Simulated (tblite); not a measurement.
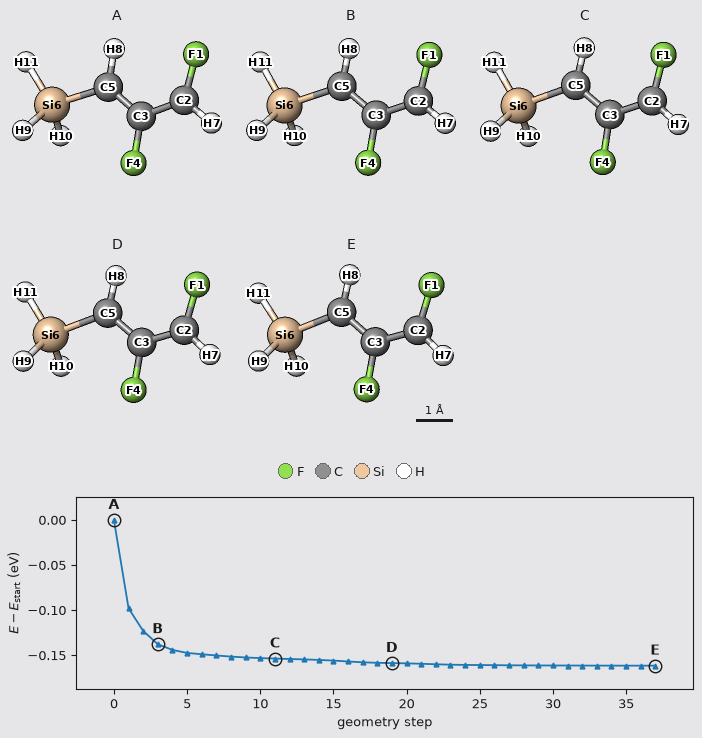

Frames of a relaxation of C₃H₅F₂Si (multiplicity 2), marked on the history of the run. A ball-and-stick model, seen at a tilt.

The calculation used GFN2-xTB geometry optimisation, gas phase (tblite 0.8.0). 

Q: What happens along the run?

A: After 37 geometry steps the energy has fallen by 0.161 eV. The largest move after the best rigid fit is that of H7, 0.12 Å. By element the largest moves are H 0.12 Å, C 0.11 Å, F 0.08 Å, Si 0.04 Å. Among the contacts that change: C5–Si6 1.825 → 1.872 Å, C2–C3 1.413 → 1.373 Å, C3–C5 1.342 → 1.375 Å, Si6–H10 1.484 → 1.464 Å. Bond angles that change, for instance: Si6–C5–H8 114.0° → 122.0°, C2–C3–C5 123.7° → 128.6°, C3–C5–H8 119.6° → 115.5°. The run took 0.16 s on 1 thread of Arm Neoverse V1 (shared host). From step 0 to 3: Si6 moves most (0.05 Å), energy −0.138 eV. From step 3 to 11: H atoms move most (0.04 Å), energy −0.016 eV. From step 11 to 19: F1 moves most (0.05 Å), energy −0.005 eV. From step 19 to 37: H9 moves most (0.05 Å), energy −0.003 eV.

```json
{"step": "0", "E − E(0), eV": "0.0000"}
{"step": "1", "E − E(0), eV": "-0.0979"}
{"step": "2", "E − E(0), eV": "-0.1230"}
{"step": "3", "E − E(0), eV": "-0.1377"}
{"step": "4", "E − E(0), eV": "-0.1440"}
{"step": "5", "E − E(0), eV": "-0.1473"}
{"step": "6", "E − E(0), eV": "-0.1488"}
{"step": "7", "E − E(0), eV": "-0.1501"}
{"step": "8", "E − E(0), eV": "-0.1514"}
{"step": "9", "E − E(0), eV": "-0.1524"}
{"step": "10", "E − E(0), eV": "-0.1530"}
{"step": "11", "E − E(0), eV": "-0.1536"}
{"step": "13", "E − E(0), eV": "-0.1545"}
{"step": "14", "E − E(0), eV": "-0.1551"}
{"step": "16", "E − E(0), eV": "-0.1568"}
{"step": "17", "E − E(0), eV": "-0.1577"}
{"step": "19", "E − E(0), eV": "-0.1586"}
{"step": "20", "E − E(0), eV": "-0.1589"}
{"step": "21", "E − E(0), eV": "-0.1593"}
{"step": "23", "E − E(0), eV": "-0.1604"}
{"step": "24", "E − E(0), eV": "-0.1606"}
{"step": "26", "E − E(0), eV": "-0.1609"}
{"step": "27", "E − E(0), eV": "-0.1610"}
{"step": "28", "E − E(0), eV": "-0.1611"}
{"step": "30", "E − E(0), eV": "-0.1612"}
{"step": "31", "E − E(0), eV": "-0.1613"}
{"step": "33", "E − E(0), eV": "-0.1614"}
{"step": "34", "E − E(0), eV": "-0.1614"}
{"step": "36", "E − E(0), eV": "-0.1614"}
{"step": "37", "E − E(0), eV": "-0.1615"}
```
